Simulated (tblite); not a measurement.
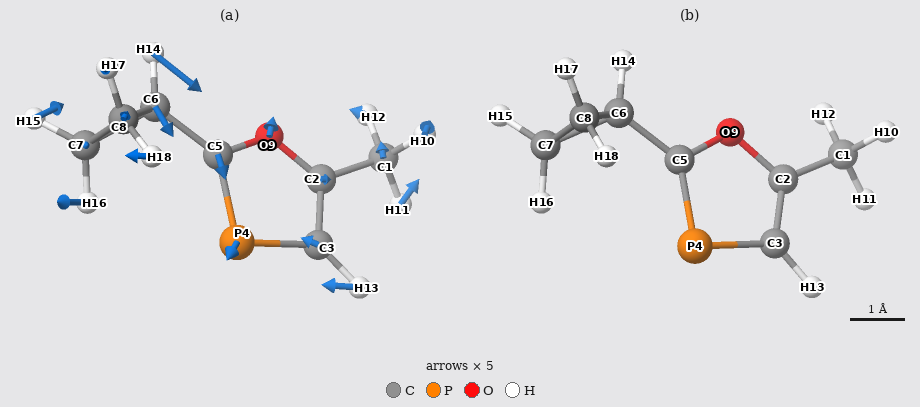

The structure of C$_{7}$H$_{9}$OP before (left) and after (right) a relaxation, at one scale. The blue arrows give the displacements, magnified 5 times.

Style: ball-and-stick. Shown at a tilt.

All numbers below come from GFN2-xTB geometry optimisation, gas phase (tblite 0.8.0). 

### Summarise the run.

The largest move after the best rigid fit is that of H14, 0.24 Å. Largest moves by element: H 0.24 Å, C 0.13 Å, P 0.09 Å, O 0.09 Å. Among the contacts that change: C5–O9 1.264 → 1.345 Å, C2–O9 1.283 → 1.345 Å, C3–H13 1.117 → 1.074 Å, C6–C8 1.547 → 1.506 Å. Among the angles between lasting bonds that change: P4–C5–O9 105.4° → 115.0°, C2–O9–C5 121.4° → 111.9°, C2–C3–P4 103.5° → 111.5°. The energy falls by 0.939 eV in 36 geometry steps.
